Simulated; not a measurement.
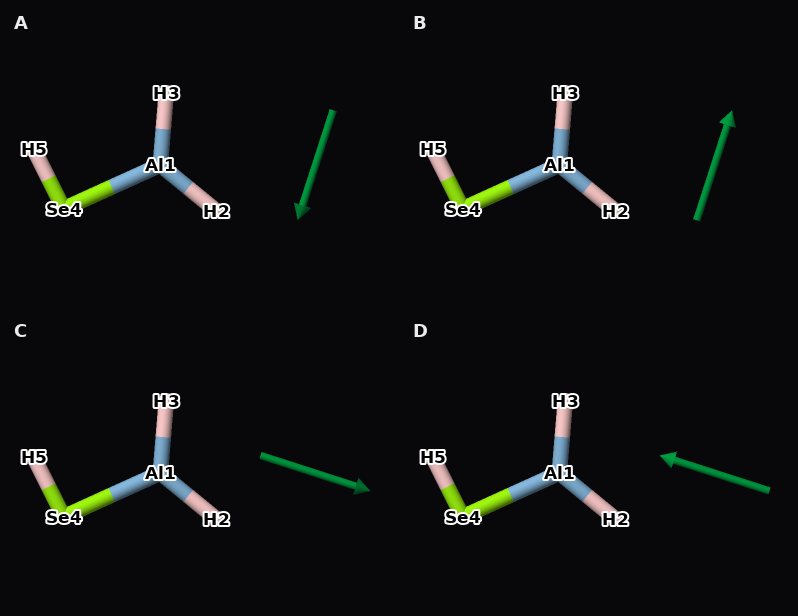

The same molecule four times, each with an arrow. The computed structure is the end point of a PBE0-D4/def2-TZVP optimisation. Level of theory: RKS PBE0-D4/def2-TZVP.

Question: Which arrow points along the dipole moment, from the negative to the positive end?

Answer: B. The dipole moment is 0.78 D; it points from the side of Se4 to the side of H3 (the outermost atoms at the two ends).

Cost: the PBE0-D4/def2-TZVP vibrational analysis behind this (5 atoms in its input) took 16 s of wall time on 4 threads of Intel Xeon at 2.6 GHz. The host was shared, so the time is rough. The program was a development build.
